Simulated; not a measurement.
## Geometry relaxation, with input and output: GeH5SCl

The run: geometry relaxation of GeH5SCl. Method and program: RKS PBE/def2-SVP.

The input holds or restrains some coordinates. It belongs to a series of runs on one base structure; here: pulled along the bonds that form and break, towards end B. Figures and captions count atoms from 1; the log counts them from 0 in places.

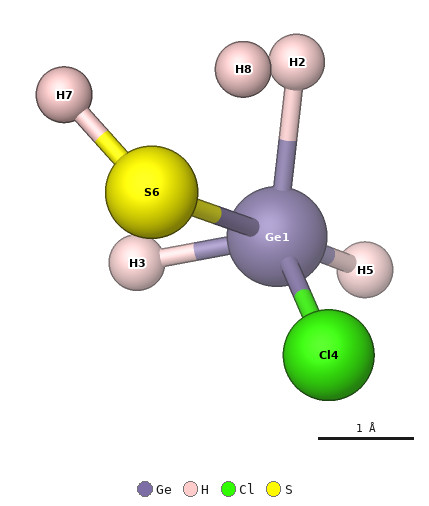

*The structure as given in the input (ball-and-stick view, seen at a tilt; atoms are numbered from 1 in the order of the input). Sticks mark near contacts.*

Bond lengths as drawn: Cl–Ge 2.22 Å, Ge–H 1.55 to 1.90 Å, Ge–S 2.55 Å and H–S 1.40 Å.

### The input
```yaml
crystal:
  periodic: [false, false, false]
  atoms:
    - { symbol: Ge, position_ang: [0.0, 0.0, 0.0] }
    - { symbol: H, position_ang: [0.0, 0.0, 1.9] }
    - { symbol: H, position_ang: [1.4616, 0.0, -0.5162] }
    - { symbol: Cl, position_ang: [-1.0456, 1.8115, -0.7393] }
    - { symbol: H, position_ang: [-0.73, -1.2648, -0.5162] }
    - { symbol: S, position_ang: [0.9559, 2.2231, 0.8041] }
    - { symbol: H, position_ang: [2.0524, 1.9848, 1.6413] }
    - { symbol: H, position_ang: [0.3858, 0.8973, 1.9513] }
basis:
  gaussian: { orbitals: def2-SVP }
hamiltonian:
  xc: pbe
relax:
  f_tol: 0.15
  max_steps: 25
  restrain:
    - { distance: [0, 5], at: 2.25, k: 30.0 }
    - { distance: [7, 1], at: 0.66, k: 30.0 }
    - { distance: [0, 1], at: 2.75, k: 30.0 }
    - { distance: [7, 5], at: 2.6, k: 30.0 }
```

Launched with:
```bash
dft run input.yaml --threads 2 --pin off --max-ram 3072MiB --backend cpu --events-out ev --progress --plain --runs-dir out
```

### Output
```
The last accepted step is kept in [file] (removed where the run ends without a failure and the disk answers)
Engine: dft, x86_64-unknown-linux-gnu
Functional definition: PBE
  parameter kappa = 0.804
  parameter beta = 0.06672455060314922
  exchange = pbe_x(kappa = kappa, mu = beta*pi^2/3)
  correlation = pbe_c(beta = beta)
1041 factors; their error is unknown
mean field evaluation 1: about -79920.0431 eV, gradient 2.9e1 eV
mean field evaluation 2: about -79900.1532 eV, gradient 7.6e1 eV
mean field evaluation 4: about -79921.8550 eV, gradient 3.3e0 eV
mean field evaluation 8: about -79921.8815 eV, gradient 2.0e-1 eV
mean field evaluation 16: about -79921.8171 eV, gradient 1.1e-4 eV
mean field -79921.81706675 eV, -2937.0726042499 hartree, gradient 2.4e-5 eV, S^2 0.000000; 0 other end points of the search recorded, 0 dependent functions left out
the calculation of the forces begins
reference -79921.81709762 eV, -2937.0726053843 hartree; 35, 35 occupied and 58, 58 virtual orbitals, 1041 factors
relax step   1: F+E_penalty+E_count = -79921.81706675 eV  Δ(F+E_penalty+E_count) = +0.000e0 eV  max|allowed force component| = 3.261e0 eV/Å  E_restraint = 22.28733835 eV  max|allowed force component, restraints' pulls added| = 2.526e1 eV/Å  Δτ_max = 0.0000 Å  (27 SCF iters, accepted)
  distance Ge 0 - S 5 = 2.5500 Å
  distance H 7 - H 1 = 0.9781 Å
  distance Ge 0 - H 1 = 1.9000 Å
  distance H 7 - S 5 = 1.8436 Å
these checks for a lower state are left out or cut short: starts, cluster_reference, orbital_swaps, neighbouring_geometries, increment
1041 factors; their error is unknown
mean field -79921.78433332 eV, -2937.0714013183 hartree, gradient 1.9e-5 eV, S^2 0.000000; 0 other end points of the search recorded, 0 dependent functions left out
[... from here on the field's lines of each further geometry are left out, up to the last ...]
relax step   2: F+E_penalty+E_count = -79921.78433332 eV  Δ(F+E_penalty+E_count) = +3.273e-2 eV  max|allowed force component| = 2.295e0 eV/Å  E_restraint = 8.59523509 eV  max|allowed force component, restraints' pulls added| = 1.559e1 eV/Å  Δτ_max = 0.1948 Å  (39 SCF iters, accepted)
relax step   3: F+E_penalty+E_count = -79922.16786031 eV  Δ(F+E_penalty+E_count) = -3.835e-1 eV  max|allowed force component| = 3.788e0 eV/Å  E_restraint = 1.57633815 eV  max|allowed force component, restraints' pulls added| = 6.950e0 eV/Å  Δτ_max = 0.1946 Å  (33 SCF iters, accepted)
relax step   4: F+E_penalty+E_count = -79923.23095741 eV  Δ(F+E_penalty+E_count) = -1.063e0 eV  max|allowed force component| = 3.440e0 eV/Å  E_restraint = 0.08623212 eV  max|allowed force component, restraints' pulls added| = 2.708e0 eV/Å  Δτ_max = 0.1947 Å  (33 SCF iters, accepted)
relax step   5: F+E_penalty+E_count = -79923.98645816 eV  Δ(F+E_penalty+E_count) = -7.555e-1 eV  max|allowed force component| = 2.443e0 eV/Å  E_restraint = 0.05331827 eV  max|allowed force component, restraints' pulls added| = 9.198e-1 eV/Å  Δτ_max = 0.1948 Å  (28 SCF iters, accepted)
relax step   6: F+E_penalty+E_count = -79924.48991634 eV  Δ(F+E_penalty+E_count) = -5.035e-1 eV  max|allowed force component| = 1.847e0 eV/Å  E_restraint = 0.07230708 eV  max|allowed force component, restraints' pulls added| = 6.830e-1 eV/Å  Δτ_max = 0.2000 Å  (28 SCF iters, accepted)
relax step   7: F+E_penalty+E_count = -79924.83001397 eV  Δ(F+E_penalty+E_count) = -3.401e-1 eV  max|allowed force component| = 1.259e0 eV/Å  E_restraint = 0.09568501 eV  max|allowed force component, restraints' pulls added| = 1.071e0 eV/Å  Δτ_max = 0.1948 Å  (27 SCF iters, accepted)
relax step   8: F+E_penalty+E_count = -79925.02962504 eV  Δ(F+E_penalty+E_count) = -1.996e-1 eV  max|allowed force component| = 1.502e0 eV/Å  E_restraint = 0.07971414 eV  max|allowed force component, restraints' pulls added| = 6.143e-1 eV/Å  Δτ_max = 0.2000 Å  (27 SCF iters, accepted)
relax step   9: F+E_penalty+E_count = -79925.10602007 eV  Δ(F+E_penalty+E_count) = -7.640e-2 eV  max|allowed force component| = 1.702e0 eV/Å  E_restraint = 0.06617970 eV  max|allowed force component, restraints' pulls added| = 1.676e-1 eV/Å  Δτ_max = 0.2000 Å  (27 SCF iters, accepted)
the calculation of the forces begins
reference -79925.11272186 eV, -2937.1937173413 hartree; 35, 35 occupied and 58, 58 virtual orbitals, 1041 factors
relax step  10: F+E_penalty+E_count = -79925.11269110 eV  Δ(F+E_penalty+E_count) = -6.671e-3 eV  max|allowed force component| = 1.736e0 eV/Å  E_restraint = 0.06245311 eV  max|allowed force component, restraints' pulls added| = 7.588e-2 eV/Å  Δτ_max = 0.0709 Å  (26 SCF iters, accepted)
  distance Ge 0 - S 5 = 2.2482 Å
  distance H 7 - H 1 = 0.7226 Å
  distance Ge 0 - H 1 = 2.7640 Å
  distance H 7 - S 5 = 2.6066 Å
1041 factors; their error is unknown
mean field evaluation 96: about -79925.1127 eV, gradient 6.8e-2 eV
```

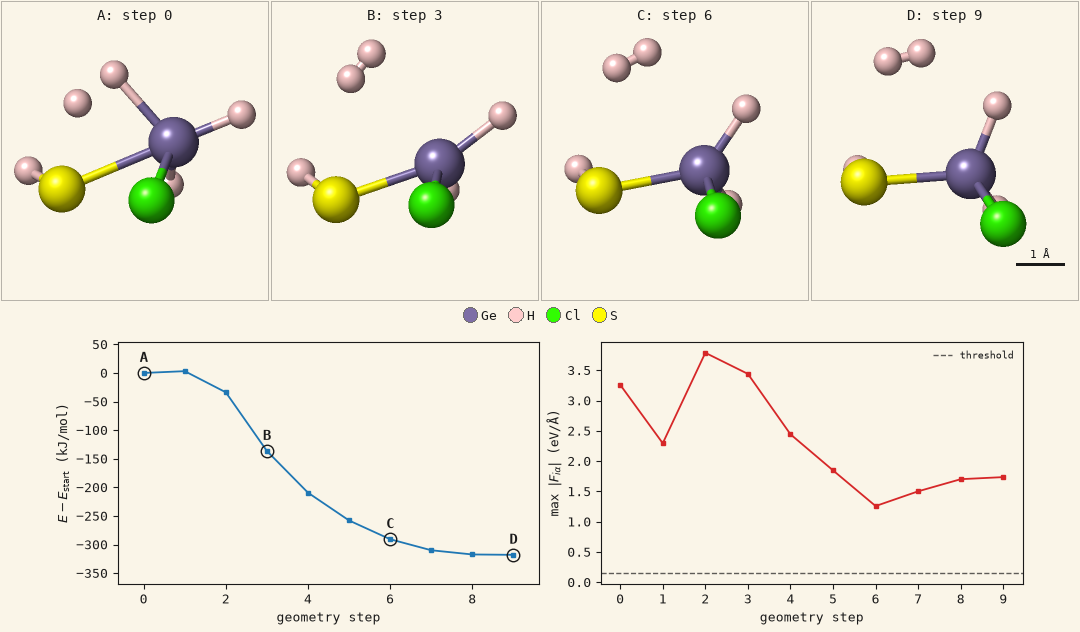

*Frames of the restrained relaxation (ball-and-stick view, seen at a tilt) above the curves, on which the letters mark them (the first geometry is step 0 here and step 1 in the log).*

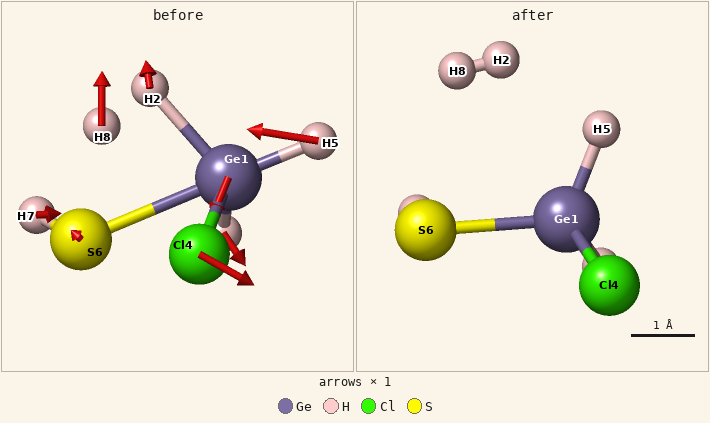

*Before (left) and after (right) the restrained relaxation, at one scale (ball-and-stick view, seen at a tilt). The red arrows give the displacements, at true length.*

The energy falls by 318.0 kJ/mol in 9 geometry steps. Largest force component: 3.3 eV/Å at the start, 1.7 eV/Å at the end. The atom that moves furthest after the best rigid fit is H5 (1.16 Å). By element the largest moves are H 1.16 Å, Cl 1.01 Å, Ge 0.72 Å, S 0.23 Å. Among the contacts that change: Ge1–H2 1.900 → 2.764 Å, Ge1–S6 2.550 → 2.248 Å, H2–H8 0.978 → 0.723 Å, Ge1–Cl4 2.218 → 2.175 Å. New bonds form: H2–H8 (0.98 → 0.72 Å). Among the angles that change: H5–Ge1–S6 173.5° → 115.3°, Cl4–Ge1–S6 64.5° → 104.2°, H3–Ge1–S6 75.6° → 110.3°. (Atoms are counted from 1 in the order of the input.)

```
mean field -79925.11269110 eV, -2937.1937162109 hartree, gradient 6.8e-6 eV, S^2 0.000000; 1 other end points of the search recorded, 0 dependent functions left out
the calculation of the forces begins
reference -79925.11272186 eV, -2937.1937173413 hartree; 35, 35 occupied and 58, 58 virtual orbitals, 1041 factors
Total energy: -79925.11272186 eV, -2937.1937173413 hartree
Atom 0 at     0.247928     0.584316    -0.321721 Å, force     0.068275     0.190894    -0.358833 eV/Å
Atom 1 at    -0.036073    -0.230455     2.304199 Å, force    -0.550268    -1.736384    -0.409685 eV/Å
Atom 2 at     1.445253     0.047055    -1.151426 Å, force    -0.001009     0.002805     0.043112 eV/Å
Atom 3 at    -1.170587     1.492427    -1.698155 Å, force    -0.027757     0.014166    -0.047155 eV/Å
Atom 4 at    -0.523082    -0.544752     0.397146 Å, force    -0.013241    -0.019985     0.012098 eV/Å
Atom 5 at     0.909995     2.284770     0.991570 Å, force     0.116956     0.068488    -0.147475 eV/Å
Atom 6 at     2.042906     1.629346     1.385715 Å, force    -0.051596     0.043379    -0.028358 eV/Å
Atom 7 at     0.163760     0.389193     2.617672 Å, force     0.458639     1.436635     0.936296 eV/Å
Dipole moment:     0.338242    -0.333580     0.182386 e Å
```

### Trajectory as extended XYZ (Å, eV, eV/Å), 10 frames, from step=1 to step=10
```
8
Properties=species:S:1:pos:R:3:forces:R:3 step=1 energy=-79921.81707
Ge    0.0000    0.0000    0.0000    1.1045   0.5400   0.1423
H     0.0000    0.0000    1.9000   -0.3530  -0.8052  -0.7421
H     1.4616    0.0000   -0.5162   -0.1463  -0.7961  -0.1973
Cl   -1.0456    1.8115   -0.7393   -1.8432  -0.9948  -1.0771
H    -0.7300   -1.2648   -0.5162   -0.5755  -0.1661   0.2156
S     0.9559    2.2231    0.8041    1.8194   0.7465   3.2608
H     2.0524    1.9848    1.6413    0.0672   0.1323  -0.4106
H     0.3858    0.8973    1.9513   -0.0731   1.3433  -1.1916
8
Properties=species:S:1:pos:R:3:forces:R:3 step=2 energy=-79921.78433
Ge    0.0434    0.0843   -0.1468    0.6686   1.2589   0.0406
H     0.0083    0.0194    2.0937   -0.3149  -0.8865   0.5931
H     1.4767   -0.0098   -0.5276    0.9416  -0.8404  -1.0489
Cl   -1.0770    1.8126   -0.7626   -2.2951  -0.3574  -1.9242
H    -0.7331   -1.2586   -0.5128   -0.0987   0.5342   0.9166
S     0.9999    2.2616    0.7055    1.7825   0.1374   2.1166
H     2.0469    1.9889    1.6288   -0.3659   0.0481  -0.6923
H     0.3149    0.7535    2.0469   -0.3180   0.1056  -0.0014
8
Properties=species:S:1:pos:R:3:forces:R:3 step=3 energy=-79922.16786
Ge    0.1004    0.2151   -0.2693    0.1216  -0.2977   0.7166
H    -0.0034   -0.0055    2.2668   -1.4924  -3.7885   1.0123
H     1.5109   -0.0271   -0.5631    1.5111  -0.8521  -1.3691
Cl   -1.1333    1.8185   -0.8178   -2.5571   0.4787  -2.2363
H    -0.7228   -1.2274   -0.4771    0.2960   1.2730   0.8772
S     1.0444    2.2643    0.5979    1.6079  -0.0740   2.2797
H     2.0337    1.9881    1.6089   -0.6351   0.0591  -1.0300
H     0.2502    0.6259    2.1788    1.1479   3.2015  -0.2505
8
Properties=species:S:1:pos:R:3:forces:R:3 step=4 energy=-79923.23096
Ge    0.1721    0.3214   -0.2865   -0.1554  -0.2885   0.1372
H    -0.0324   -0.0810    2.4082   -1.2553  -3.4402   0.8922
H     1.5772   -0.0808   -0.6725    0.5655  -0.5689  -1.1088
Cl   -1.2594    1.8131   -0.9660   -0.7225  -0.2174  -1.1780
H    -0.6942   -1.1084   -0.4058    0.4009   1.2291   0.8349
S     1.0788    2.2547    0.5842    0.4508   0.4217   1.5341
H     2.0362    1.9763    1.5730   -0.3359  -0.2335  -0.6868
H     0.2018    0.5565    2.2904    1.0519   3.0976  -0.4250
8
Properties=species:S:1:pos:R:3:forces:R:3 step=5 energy=-79923.98646
Ge    0.2327    0.3881   -0.2610   -0.0386  -0.1184  -0.5150
H    -0.0481   -0.1401    2.4425   -0.7887  -2.4431   0.5953
H     1.5902   -0.1371   -0.8203   -0.0688   0.0038  -0.5881
Cl   -1.2893    1.7571   -1.0966   -0.0365  -0.3024  -0.7045
H    -0.6594   -0.9716   -0.2716    0.3252   0.7999   0.8585
S     1.0462    2.3047    0.6579    0.0952   0.0572   0.9018
H     2.0404    1.9230    1.5394   -0.1259  -0.1682  -0.3525
H     0.1675    0.5278    2.3346    0.6380   2.1712  -0.1956
8
Properties=species:S:1:pos:R:3:forces:R:3 step=6 energy=-79924.48992
Ge    0.2397    0.4208   -0.2972    0.1329   0.2037  -0.3185
H    -0.0451   -0.1633    2.3954   -0.5335  -1.8471   0.1536
H     1.5428   -0.0902   -0.9607   -0.0166   0.0181  -0.5433
Cl   -1.2640    1.7073   -1.2476    0.0381  -0.2275  -0.5198
H    -0.6083   -0.8954   -0.0939    0.1263   0.4369   0.6830
S     1.0144    2.2848    0.7361    0.0933   0.0170   0.6231
H     2.0507    1.8559    1.5431   -0.2255  -0.1645  -0.3353
H     0.1499    0.5319    2.4497    0.3850   1.5635   0.2573
8
Properties=species:S:1:pos:R:3:forces:R:3 step=7 energy=-79924.83001
Ge    0.2687    0.4585   -0.3122   -0.0163   0.1734  -0.2950
H    -0.0465   -0.1849    2.3572   -0.3390  -1.2585   0.0632
H     1.5129   -0.0604   -1.0818   -0.0664   0.0612  -0.3100
Cl   -1.2293    1.6600   -1.3598    0.0123  -0.1729  -0.4128
H    -0.5724   -0.8121    0.0785    0.2203   0.3921   0.4420
S     0.9757    2.2875    0.8060    0.1675  -0.0968   0.3598
H     2.0436    1.7897    1.5177   -0.1843  -0.0765  -0.2197
H     0.1275    0.5136    2.5194    0.2059   0.9779   0.3725
8
Properties=species:S:1:pos:R:3:forces:R:3 step=8 energy=-79925.02962
Ge    0.2684    0.5184   -0.3038    0.0037   0.1184  -0.4622
H    -0.0494   -0.2244    2.3409   -0.3940  -1.5021  -0.0415
H     1.4542   -0.0253   -1.1458    0.0007   0.0744  -0.1062
Cl   -1.2037    1.5847   -1.5116    0.0281  -0.0839  -0.1763
H    -0.5314   -0.7029    0.2409    0.1106   0.2401   0.2710
S     0.9636    2.3002    0.8836    0.0817  -0.0268   0.1187
H     2.0568    1.7404    1.4917   -0.1249  -0.0735  -0.1367
H     0.1217    0.4608    2.5290    0.2941   1.2533   0.5333
8
Properties=species:S:1:pos:R:3:forces:R:3 step=9 energy=-79925.10602
Ge    0.2627    0.5705   -0.3143    0.0407   0.1805  -0.4728
H    -0.0574   -0.2435    2.3074   -0.4838  -1.7021  -0.2316
H     1.4326    0.0198   -1.1740    0.0201   0.0467   0.0131
Cl   -1.1916    1.5137   -1.6394    0.0373  -0.0433  -0.0066
H    -0.4879   -0.5794    0.3921   -0.0331   0.0188   0.0429
S     0.9419    2.2954    0.9570    0.0261   0.0895  -0.0926
H     2.0537    1.6655    1.4350   -0.0110  -0.0480  -0.0444
H     0.1262    0.4099    2.5613    0.4036   1.4579   0.7921
8
Properties=species:S:1:pos:R:3:forces:R:3 step=10 energy=-79925.11269
Ge    0.2479    0.5843   -0.3217    0.0683   0.1909  -0.3588
H    -0.0361   -0.2305    2.3042   -0.5503  -1.7364  -0.4097
H     1.4453    0.0471   -1.1514   -0.0010   0.0028   0.0431
Cl   -1.1706    1.4924   -1.6982   -0.0278   0.0142  -0.0472
H    -0.5231   -0.5448    0.3971   -0.0132  -0.0200   0.0121
S     0.9100    2.2848    0.9916    0.1170   0.0685  -0.1475
H     2.0429    1.6293    1.3857   -0.0516   0.0434  -0.0284
H     0.1638    0.3892    2.6177    0.4586   1.4366   0.9363
```

### Summary

| quantity | value |
| --- | --- |
| outcome | converged under the restraints of the input |
| total energy | −79925.1127 eV |
| mean-field energy | −79925.1127 eV |
| largest force (length of the vector) at the end, held atoms and coordinates included | 1.867 eV/Å |
| hardware | 2 threads of AMD EPYC (Zen 5), 32 GiB of memory available, shared host |
| wall time | 5.9 s (CPU time 11 s) |
| peak memory | 0.15 GiB |
